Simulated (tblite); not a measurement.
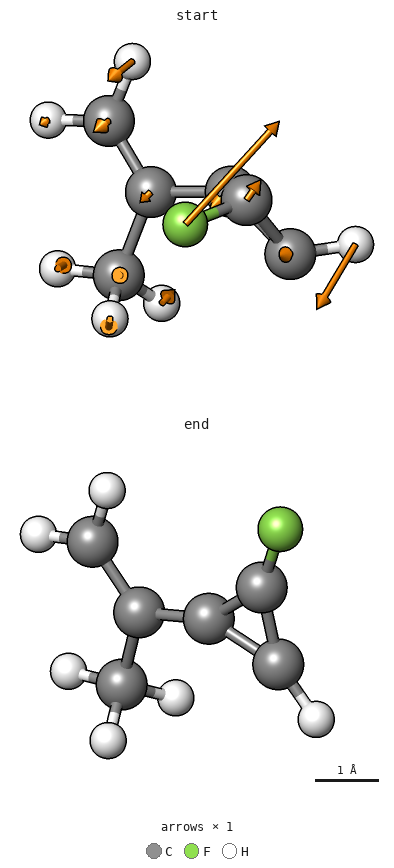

The structure of C6H6F (charge +1) before (top) and after (bottom) a relaxation, at one scale. The orange arrows give the displacements, at their true length.

A ball-and-stick model, seen at a tilt.

Level of theory: tblite, GFN2-xTB geometry optimisation, gas phase. 

Summarise the run.

After 84 geometry steps the energy has fallen by 284.9 kJ/mol. The largest move after the best rigid fit is that of the F atom, 2.26 Å. By element the largest moves are F 2.26 Å, H 1.32 Å, C 0.51 Å. Near-neighbour distances that change, for instance: C–F 1.346 → 1.269 Å, C–C 1.329 → 1.402 Å, C–C 1.426 → 1.360 Å, C–C 1.436 → 1.407 Å. Bond angles that change, for instance: C–C–H 119.2° → 149.5°, C–C–F 119.9° → 149.1°, C–C–H 121.0° → 149.8°.

The GFN2-xTB geometry optimisation behind this (13 atoms in its input) needed 0.37 s of wall time on one thread of Arm Neoverse V2, with a peak memory of 0.18 GiB. The host was shared with other jobs, which can slow a run.
